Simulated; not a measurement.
## Molecular dynamics, with input and output: CH₅NSi₂ (part 1 of 3)

System: CH₅NSi₂.
Method: RKS PBE-D4/6-31G.

It belongs to a series of runs on one base structure; here: dynamics from the start. Figures and captions count atoms from 1; the log counts them from 0 in places.

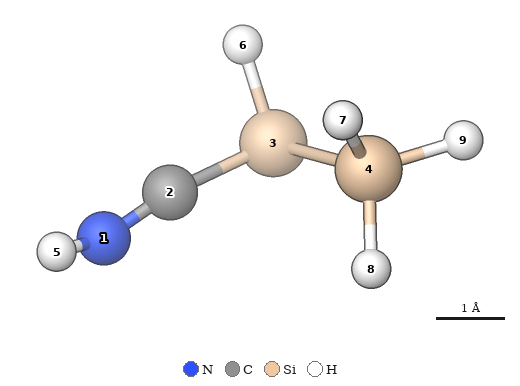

*The starting structure (ball-and-stick view, seen at a tilt; atoms are numbered from 1 in the order of the input).*

Bond lengths as drawn: C–N 1.21 Å, C–Si 1.86 Å, H–N 1.01 Å, H–Si 1.52 to 1.54 Å and Si–Si 2.41 Å.

**The input**
```yaml
crystal:
  periodic: [false, false, false]
  atoms:
    - { symbol: "N", position_ang: [1.68951, 1.048938, -1.717141] }
    - { symbol: C, position_ang: [0.827452, 1.024704, -0.865336] }
    - { symbol: Si, position_ang: [-0.08783, 1.245844, 0.743287] }
    - { symbol: Si, position_ang: [-0.659288, -1.076798, 1.017238] }
    - { symbol: H, position_ang: [1.884856, 0.70656, -2.65229] }
    - { symbol: H, position_ang: [-1.342675, 1.873637, 0.104143] }
    - { symbol: H, position_ang: [-1.560049, -1.676554, -0.049825] }
    - { symbol: H, position_ang: [0.611037, -1.905834, 1.069159] }
    - { symbol: H, position_ang: [-1.363014, -1.240507, 2.350766] }
basis:
  gaussian: { orbitals: "6-31G" }
hamiltonian:
  xc: pbe
  dispersion: d4
md:
  timestep: 0.5
  n_steps: 150
  ensemble: nve
  temperature: 500.0
  initial_velocities: maxwell_boltzmann
  seed: 698121
```

Run as:
```bash
dft run input.yaml --threads 1 --pin off --max-ram 2048MiB --backend cpu --events-out ev --progress --plain --runs-dir out
```

**Log**
```
Engine: dft, aarch64-unknown-linux-gnu
Functional definition: PBE
  parameter kappa = 0.804
  parameter beta = 0.06672455060314922
  exchange = pbe_x(kappa = kappa, mu = beta*pi^2/3)
  correlation = pbe_c(beta = beta)
742 factors; integrals over basis functions are off by at most 1.8e-4 eV
mean field evaluation 1: about -18343.2089 eV, gradient 4.1e1 eV
mean field evaluation 2: about -18325.3547 eV, gradient 8.9e1 eV
mean field evaluation 4: about -18346.5718 eV, gradient 1.3e1 eV
mean field evaluation 8: about -18347.2122 eV, gradient 9.5e-2 eV
mean field evaluation 16: about -18347.2050 eV, gradient 3.4e-5 eV
mean field -18347.20499279 eV, -674.2473473027 hartree, gradient 3.4e-5 eV, S^2 0.000000; 0 other end points of the search recorded, 0 dependent functions left out
the calculation of the forces begins
reference -18347.20503022 eV, -674.2473486782 hartree; 23, 23 occupied and 31, 31 virtual orbitals, 742 factors
md step     0: t =     0.00 fs  T =   500.0 K  F+E_penalty+E_count = -18347.40803305 eV  E_kin = 0.452410 eV  conserved = -18346.95562305 eV  (26 SCF iters)
these checks for a lower state are left out or cut short: starts, cluster_reference, orbital_swaps, neighbouring_geometries, increment
742 factors; integrals over basis functions are off by at most 1.8e-4 eV
mean field -18347.19985775 eV, -674.2471585934 hartree, gradient 5.9e-5 eV, S^2 0.000000; 0 other end points of the search recorded, 0 dependent functions left out
the calculation of the forces begins
reference -18347.19989518 eV, -674.2471599692 hartree; 23, 23 occupied and 31, 31 virtual orbitals, 742 factors
md step     1: t =     0.50 fs  T =   494.5 K  F+E_penalty+E_count = -18347.40297296 eV  E_kin = 0.447401 eV  conserved = -18346.95557153 eV  (26 SCF iters, 3 dispersion substeps)
[... from here on the SCF iterations and repeated set-up lines of each step are left out, up to the last step ...]
md step     2: t =     1.00 fs  T =   479.1 K  F+E_penalty+E_count = -18347.38891340 eV  E_kin = 0.433494 eV  conserved = -18346.95541958 eV  (26 SCF iters, 3 dispersion substeps)
md step     3: t =     1.50 fs  T =   456.5 K  F+E_penalty+E_count = -18347.36826910 eV  E_kin = 0.413054 eV  conserved = -18346.95521517 eV  (25 SCF iters, 3 dispersion substeps)
md step     4: t =     2.00 fs  T =   430.2 K  F+E_penalty+E_count = -18347.34429794 eV  E_kin = 0.389289 eV  conserved = -18346.95500884 eV  (25 SCF iters, 3 dispersion substeps)
md step     5: t =     2.50 fs  T =   403.9 K  F+E_penalty+E_count = -18347.32029744 eV  E_kin = 0.365456 eV  conserved = -18346.95484142 eV  (26 SCF iters, 3 dispersion substeps)
md step     6: t =     3.00 fs  T =   380.4 K  F+E_penalty+E_count = -18347.29894400 eV  E_kin = 0.344206 eV  conserved = -18346.95473761 eV  (25 SCF iters, 3 dispersion substeps)
md step     7: t =     3.50 fs  T =   361.6 K  F+E_penalty+E_count = -18347.28188965 eV  E_kin = 0.327184 eV  conserved = -18346.95470530 eV  (25 SCF iters, 3 dispersion substeps)
md step     8: t =     4.00 fs  T =   348.0 K  F+E_penalty+E_count = -18347.26965299 eV  E_kin = 0.314921 eV  conserved = -18346.95473198 eV  (26 SCF iters, 3 dispersion substeps)
md step     9: t =     4.50 fs  T =   339.3 K  F+E_penalty+E_count = -18347.26181546 eV  E_kin = 0.307025 eV  conserved = -18346.95479038 eV  (25 SCF iters, 3 dispersion substeps)
md step    10: t =     5.00 fs  T =   334.4 K  F+E_penalty+E_count = -18347.25745840 eV  E_kin = 0.302612 eV  conserved = -18346.95484597 eV  (26 SCF iters, 3 dispersion substeps)
md step    11: t =     5.50 fs  T =   332.5 K  F+E_penalty+E_count = -18347.25570189 eV  E_kin = 0.300830 eV  conserved = -18346.95487217 eV  (25 SCF iters, 3 dispersion substeps)
md step    12: t =     6.00 fs  T =   332.9 K  F+E_penalty+E_count = -18347.25610272 eV  E_kin = 0.301233 eV  conserved = -18346.95486933 eV  (25 SCF iters, 3 dispersion substeps)
md step    13: t =     6.50 fs  T =   335.7 K  F+E_penalty+E_count = -18347.25864390 eV  E_kin = 0.303775 eV  conserved = -18346.95486932 eV  (26 SCF iters, 3 dispersion substeps)
md step    14: t =     7.00 fs  T =   340.7 K  F+E_penalty+E_count = -18347.26323576 eV  E_kin = 0.308313 eV  conserved = -18346.95492237 eV  (27 SCF iters, 3 dispersion substeps)
md step    15: t =     7.50 fs  T =   346.9 K  F+E_penalty+E_count = -18347.26897908 eV  E_kin = 0.313921 eV  conserved = -18346.95505767 eV  (27 SCF iters, 3 dispersion substeps)
md step    16: t =     8.00 fs  T =   352.0 K  F+E_penalty+E_count = -18347.27374822 eV  E_kin = 0.318494 eV  conserved = -18346.95525372 eV  (26 SCF iters, 3 dispersion substeps)
md step    17: t =     8.50 fs  T =   352.7 K  F+E_penalty+E_count = -18347.27453749 eV  E_kin = 0.319097 eV  conserved = -18346.95544098 eV  (26 SCF iters, 3 dispersion substeps)
md step    18: t =     9.00 fs  T =   345.9 K  F+E_penalty+E_count = -18347.26852296 eV  E_kin = 0.312985 eV  conserved = -18346.95553798 eV  (27 SCF iters, 3 dispersion substeps)
md step    19: t =     9.50 fs  T =   330.2 K  F+E_penalty+E_count = -18347.25429399 eV  E_kin = 0.298798 eV  conserved = -18346.95549556 eV  (26 SCF iters, 3 dispersion substeps)
md step    20: t =    10.00 fs  T =   306.5 K  F+E_penalty+E_count = -18347.23260779 eV  E_kin = 0.277291 eV  conserved = -18346.95531670 eV  (27 SCF iters, 3 dispersion substeps)
md step    21: t =    10.50 fs  T =   277.7 K  F+E_penalty+E_count = -18347.20634221 eV  E_kin = 0.251291 eV  conserved = -18346.95505083 eV  (27 SCF iters, 3 dispersion substeps)
md step    22: t =    11.00 fs  T =   248.6 K  F+E_penalty+E_count = -18347.17972438 eV  E_kin = 0.224952 eV  conserved = -18346.95477200 eV  (26 SCF iters, 3 dispersion substeps)
md step    23: t =    11.50 fs  T =   223.9 K  F+E_penalty+E_count = -18347.15716480 eV  E_kin = 0.202610 eV  conserved = -18346.95455478 eV  (26 SCF iters, 3 dispersion substeps)
md step    24: t =    12.00 fs  T =   207.4 K  F+E_penalty+E_count = -18347.14208412 eV  E_kin = 0.187631 eV  conserved = -18346.95445320 eV  (25 SCF iters, 3 dispersion substeps)
md step    25: t =    12.50 fs  T =   200.7 K  F+E_penalty+E_count = -18347.13607193 eV  E_kin = 0.181587 eV  conserved = -18346.95448520 eV  (25 SCF iters, 3 dispersion substeps)
md step    26: t =    13.00 fs  T =   203.4 K  F+E_penalty+E_count = -18347.13862238 eV  E_kin = 0.183997 eV  conserved = -18346.95462560 eV  (25 SCF iters, 3 dispersion substeps)
md step    27: t =    13.50 fs  T =   213.0 K  F+E_penalty+E_count = -18347.14754343 eV  E_kin = 0.192730 eV  conserved = -18346.95481338 eV  (25 SCF iters, 3 dispersion substeps)
md step    28: t =    14.00 fs  T =   226.5 K  F+E_penalty+E_count = -18347.15991275 eV  E_kin = 0.204937 eV  conserved = -18346.95497598 eV  (25 SCF iters, 3 dispersion substeps)
md step    29: t =    14.50 fs  T =   241.1 K  F+E_penalty+E_count = -18347.17318909 eV  E_kin = 0.218123 eV  conserved = -18346.95506598 eV  (25 SCF iters, 3 dispersion substeps)
md step    30: t =    15.00 fs  T =   255.1 K  F+E_penalty+E_count = -18347.18592098 eV  E_kin = 0.230831 eV  conserved = -18346.95508993 eV  (25 SCF iters, 3 dispersion substeps)
md step    31: t =    15.50 fs  T =   268.0 K  F+E_penalty+E_count = -18347.19763843 eV  E_kin = 0.242536 eV  conserved = -18346.95510274 eV  (25 SCF iters, 3 dispersion substeps)
md step    32: t =    16.00 fs  T =   279.5 K  F+E_penalty+E_count = -18347.20803338 eV  E_kin = 0.252871 eV  conserved = -18346.95516199 eV  (26 SCF iters, 3 dispersion substeps)
md step    33: t =    16.50 fs  T =   288.3 K  F+E_penalty+E_count = -18347.21611327 eV  E_kin = 0.260838 eV  conserved = -18346.95527566 eV  (26 SCF iters, 3 dispersion substeps)
md step    34: t =    17.00 fs  T =   292.5 K  F+E_penalty+E_count = -18347.22008947 eV  E_kin = 0.264698 eV  conserved = -18346.95539101 eV  (26 SCF iters, 3 dispersion substeps)
md step    35: t =    17.50 fs  T =   290.4 K  F+E_penalty+E_count = -18347.21816275 eV  E_kin = 0.262729 eV  conserved = -18346.95543410 eV  (26 SCF iters, 3 dispersion substeps)
md step    36: t =    18.00 fs  T =   281.0 K  F+E_penalty+E_count = -18347.20963466 eV  E_kin = 0.254272 eV  conserved = -18346.95536297 eV  (26 SCF iters, 3 dispersion substeps)
md step    37: t =    18.50 fs  T =   265.7 K  F+E_penalty+E_count = -18347.19557524 eV  E_kin = 0.240388 eV  conserved = -18346.95518707 eV  (26 SCF iters, 3 dispersion substeps)
md step    38: t =    19.00 fs  T =   247.3 K  F+E_penalty+E_count = -18347.17869755 eV  E_kin = 0.223742 eV  conserved = -18346.95495603 eV  (26 SCF iters, 3 dispersion substeps)
md step    39: t =    19.50 fs  T =   229.7 K  F+E_penalty+E_count = -18347.16259755 eV  E_kin = 0.207863 eV  conserved = -18346.95473476 eV  (26 SCF iters, 3 dispersion substeps)
md step    40: t =    20.00 fs  T =   216.8 K  F+E_penalty+E_count = -18347.15075623 eV  E_kin = 0.196180 eV  conserved = -18346.95457671 eV  (26 SCF iters, 3 dispersion substeps)
md step    41: t =    20.50 fs  T =   211.3 K  F+E_penalty+E_count = -18347.14567528 eV  E_kin = 0.191160 eV  conserved = -18346.95451512 eV  (24 SCF iters, 3 dispersion substeps)
md step    42: t =    21.00 fs  T =   214.2 K  F+E_penalty+E_count = -18347.14833584 eV  E_kin = 0.193778 eV  conserved = -18346.95455780 eV  (27 SCF iters, 3 dispersion substeps)
md step    43: t =    21.50 fs  T =   224.8 K  F+E_penalty+E_count = -18347.15806340 eV  E_kin = 0.203375 eV  conserved = -18346.95468874 eV  (26 SCF iters, 3 dispersion substeps)
md step    44: t =    22.00 fs  T =   240.9 K  F+E_penalty+E_count = -18347.17279949 eV  E_kin = 0.217931 eV  conserved = -18346.95486837 eV  (26 SCF iters, 3 dispersion substeps)
md step    45: t =    22.50 fs  T =   259.4 K  F+E_penalty+E_count = -18347.18974037 eV  E_kin = 0.234699 eV  conserved = -18346.95504153 eV  (25 SCF iters, 3 dispersion substeps)
md step    46: t =    23.00 fs  T =   277.5 K  F+E_penalty+E_count = -18347.20620056 eV  E_kin = 0.251044 eV  conserved = -18346.95515685 eV  (26 SCF iters, 3 dispersion substeps)
md step    47: t =    23.50 fs  T =   293.1 K  F+E_penalty+E_count = -18347.22040795 eV  E_kin = 0.265218 eV  conserved = -18346.95518979 eV  (26 SCF iters, 3 dispersion substeps)
md step    48: t =    24.00 fs  T =   305.8 K  F+E_penalty+E_count = -18347.23184982 eV  E_kin = 0.276686 eV  conserved = -18346.95516426 eV  (26 SCF iters, 3 dispersion substeps)
md step    49: t =    24.50 fs  T =   315.8 K  F+E_penalty+E_count = -18347.24089087 eV  E_kin = 0.285748 eV  conserved = -18346.95514271 eV  (25 SCF iters, 3 dispersion substeps)
md step    50: t =    25.00 fs  T =   323.4 K  F+E_penalty+E_count = -18347.24782936 eV  E_kin = 0.292647 eV  conserved = -18346.95518251 eV  (25 SCF iters, 3 dispersion substeps)
md step    51: t =    25.50 fs  T =   328.0 K  F+E_penalty+E_count = -18347.25205217 eV  E_kin = 0.296767 eV  conserved = -18346.95528474 eV  (25 SCF iters, 3 dispersion substeps)
md step    52: t =    26.00 fs  T =   327.8 K  F+E_penalty+E_count = -18347.25202317 eV  E_kin = 0.296636 eV  conserved = -18346.95538704 eV  (25 SCF iters, 3 dispersion substeps)
md step    53: t =    26.50 fs  T =   321.4 K  F+E_penalty+E_count = -18347.24623174 eV  E_kin = 0.290828 eV  conserved = -18346.95540354 eV  (25 SCF iters, 3 dispersion substeps)
md step    54: t =    27.00 fs  T =   308.6 K  F+E_penalty+E_count = -18347.23447888 eV  E_kin = 0.279192 eV  conserved = -18346.95528641 eV  (25 SCF iters, 3 dispersion substeps)
md step    55: t =    27.50 fs  T =   291.3 K  F+E_penalty+E_count = -18347.21861273 eV  E_kin = 0.263559 eV  conserved = -18346.95505375 eV  (25 SCF iters, 3 dispersion substeps)
md step    56: t =    28.00 fs  T =   273.5 K  F+E_penalty+E_count = -18347.20226016 eV  E_kin = 0.247481 eV  conserved = -18346.95477885 eV  (25 SCF iters, 3 dispersion substeps)
md step    57: t =    28.50 fs  T =   259.9 K  F+E_penalty+E_count = -18347.18971284 eV  E_kin = 0.235160 eV  conserved = -18346.95455269 eV  (26 SCF iters, 3 dispersion substeps)
md step    58: t =    29.00 fs  T =   254.3 K  F+E_penalty+E_count = -18347.18451036 eV  E_kin = 0.230061 eV  conserved = -18346.95444944 eV  (25 SCF iters, 3 dispersion substeps)
md step    59: t =    29.50 fs  T =   258.4 K  F+E_penalty+E_count = -18347.18827728 eV  E_kin = 0.233775 eV  conserved = -18346.95450186 eV  (25 SCF iters, 3 dispersion substeps)
md step    60: t =    30.00 fs  T =   271.3 K  F+E_penalty+E_count = -18347.20020441 eV  E_kin = 0.245512 eV  conserved = -18346.95469257 eV  (25 SCF iters, 3 dispersion substeps)
md step    61: t =    30.50 fs  T =   290.0 K  F+E_penalty+E_count = -18347.21732569 eV  E_kin = 0.262367 eV  conserved = -18346.95495852 eV  (25 SCF iters, 3 dispersion substeps)
md step    62: t =    31.00 fs  T =   309.8 K  F+E_penalty+E_count = -18347.23550963 eV  E_kin = 0.280299 eV  conserved = -18346.95521060 eV  (25 SCF iters, 3 dispersion substeps)
md step    63: t =    31.50 fs  T =   326.6 K  F+E_penalty+E_count = -18347.25084533 eV  E_kin = 0.295478 eV  conserved = -18346.95536713 eV  (25 SCF iters, 3 dispersion substeps)
md step    64: t =    32.00 fs  T =   337.6 K  F+E_penalty+E_count = -18347.26089876 eV  E_kin = 0.305508 eV  conserved = -18346.95539119 eV  (26 SCF iters, 3 dispersion substeps)
md step    65: t =    32.50 fs  T =   342.6 K  F+E_penalty+E_count = -18347.26526528 eV  E_kin = 0.309953 eV  conserved = -18346.95531251 eV  (25 SCF iters, 3 dispersion substeps)
md step    66: t =    33.00 fs  T =   342.5 K  F+E_penalty+E_count = -18347.26510791 eV  E_kin = 0.309898 eV  conserved = -18346.95521029 eV  (25 SCF iters, 3 dispersion substeps)
md step    67: t =    33.50 fs  T =   339.1 K  F+E_penalty+E_count = -18347.26195875 eV  E_kin = 0.306800 eV  conserved = -18346.95515920 eV  (25 SCF iters, 3 dispersion substeps)
md step    68: t =    34.00 fs  T =   333.1 K  F+E_penalty+E_count = -18347.25659726 eV  E_kin = 0.301421 eV  conserved = -18346.95517592 eV  (25 SCF iters, 3 dispersion substeps)
md step    69: t =    34.50 fs  T =   324.5 K  F+E_penalty+E_count = -18347.24878639 eV  E_kin = 0.293572 eV  conserved = -18346.95521406 eV  (26 SCF iters, 3 dispersion substeps)
md step    70: t =    35.00 fs  T =   312.5 K  F+E_penalty+E_count = -18347.23795850 eV  E_kin = 0.282752 eV  conserved = -18346.95520668 eV  (25 SCF iters, 3 dispersion substeps)
md step    71: t =    35.50 fs  T =   297.4 K  F+E_penalty+E_count = -18347.22422672 eV  E_kin = 0.269111 eV  conserved = -18346.95511621 eV  (26 SCF iters, 3 dispersion substeps)
md step    72: t =    36.00 fs  T =   280.7 K  F+E_penalty+E_count = -18347.20897036 eV  E_kin = 0.254016 eV  conserved = -18346.95495463 eV  (25 SCF iters, 3 dispersion substeps)
md step    73: t =    36.50 fs  T =   265.1 K  F+E_penalty+E_count = -18347.19467527 eV  E_kin = 0.239906 eV  conserved = -18346.95476974 eV  (26 SCF iters, 3 dispersion substeps)
md step    74: t =    37.00 fs  T =   253.7 K  F+E_penalty+E_count = -18347.18421140 eV  E_kin = 0.229593 eV  conserved = -18346.95461861 eV  (26 SCF iters, 3 dispersion substeps)
md step    75: t =    37.50 fs  T =   249.1 K  F+E_penalty+E_count = -18347.17994036 eV  E_kin = 0.225394 eV  conserved = -18346.95454665 eV  (25 SCF iters, 3 dispersion substeps)
md step    76: t =    38.00 fs  T =   252.4 K  F+E_penalty+E_count = -18347.18298584 eV  E_kin = 0.228408 eV  conserved = -18346.95457741 eV  (25 SCF iters, 3 dispersion substeps)
md step    77: t =    38.50 fs  T =   263.2 K  F+E_penalty+E_count = -18347.19285018 eV  E_kin = 0.238141 eV  conserved = -18346.95470875 eV  (25 SCF iters, 3 dispersion substeps)
md step    78: t =    39.00 fs  T =   279.1 K  F+E_penalty+E_count = -18347.20744863 eV  E_kin = 0.252536 eV  conserved = -18346.95491304 eV  (25 SCF iters, 3 dispersion substeps)
md step    79: t =    39.50 fs  T =   296.7 K  F+E_penalty+E_count = -18347.22356489 eV  E_kin = 0.268426 eV  conserved = -18346.95513858 eV  (25 SCF iters, 3 dispersion substeps)
md step    80: t =    40.00 fs  T =   312.1 K  F+E_penalty+E_count = -18347.23767450 eV  E_kin = 0.282353 eV  conserved = -18346.95532166 eV  (25 SCF iters, 3 dispersion substeps)
md step    81: t =    40.50 fs  T =   322.2 K  F+E_penalty+E_count = -18347.24695081 eV  E_kin = 0.291544 eV  conserved = -18346.95540650 eV  (25 SCF iters, 3 dispersion substeps)
md step    82: t =    41.00 fs  T =   325.7 K  F+E_penalty+E_count = -18347.25011284 eV  E_kin = 0.294738 eV  conserved = -18346.95537494 eV  (25 SCF iters, 3 dispersion substeps)
md step    83: t =    41.50 fs  T =   323.2 K  F+E_penalty+E_count = -18347.24767590 eV  E_kin = 0.292411 eV  conserved = -18346.95526442 eV  (25 SCF iters, 3 dispersion substeps)
md step    84: t =    42.00 fs  T =   316.3 K  F+E_penalty+E_count = -18347.24135644 eV  E_kin = 0.286205 eV  conserved = -18346.95515113 eV  (25 SCF iters, 3 dispersion substeps)
md step    85: t =    42.50 fs  T =   307.0 K  F+E_penalty+E_count = -18347.23290608 eV  E_kin = 0.277806 eV  conserved = -18346.95510055 eV  (27 SCF iters, 3 dispersion substeps)
md step    86: t =    43.00 fs  T =   296.2 K  F+E_penalty+E_count = -18347.22314326 eV  E_kin = 0.268028 eV  conserved = -18346.95511535 eV  (25 SCF iters, 3 dispersion substeps)
```

The PBE-D4/6-31G dynamics run behind this (9 atoms in its input) took 5 min of wall time on one thread of Arm Neoverse V2, with a peak memory of 0.1 GiB. The host was shared with other jobs. The program was a development build.
